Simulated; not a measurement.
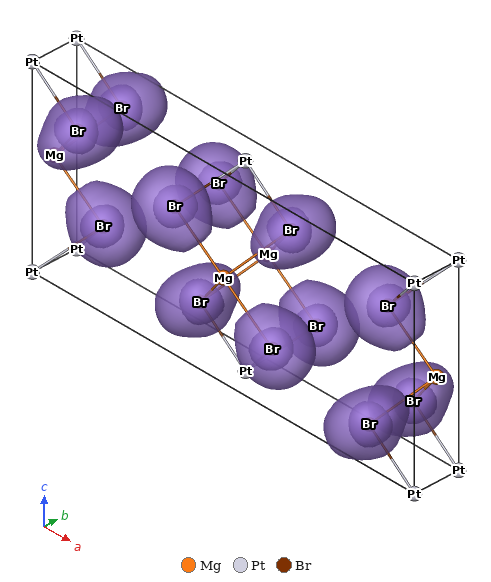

The picture shows: MgPtBr4. Isosurface of the electron localisation function at 0.75 (purple), seen slightly off an axis. Only the valence region is drawn (cores and ρ < 0.01 e/Å³ removed). Sticks mark near contacts.

Space group C2/m; a cell that goes back to a database of computed crystals (as listed there, or changed since), not necessarily the ambient phase; started from the CaPbI4-12 prototype, which need not be the ambient phase.

Method: DFT, r2SCAN+rVV10, plane waves, PAW.

Core electrons are frozen (PAW), and the valence fields are smoothed inside the atomic spheres.

Q: Describe the localisation domains.

A: The surface consists of eight regions wrapped around Br (the valence shell of each), counted in one cell of 12 atoms. Regions shared between cells count once.

Values along some short contacts:
Pt–Br (2.47 Å): the ELF is about 0.40 at the midpoint. Mg–Br (2.58 Å): the ELF is about 0.80 at the midpoint; a largely ionic contact.

Run time: the r2SCAN+rVV10 relaxation behind this (6 atoms in its input) took 3.2 min of wall time on 2 threads of Arm Neoverse V2, with a peak memory of 1.5 GiB. The host was shared, and the program was a development build.
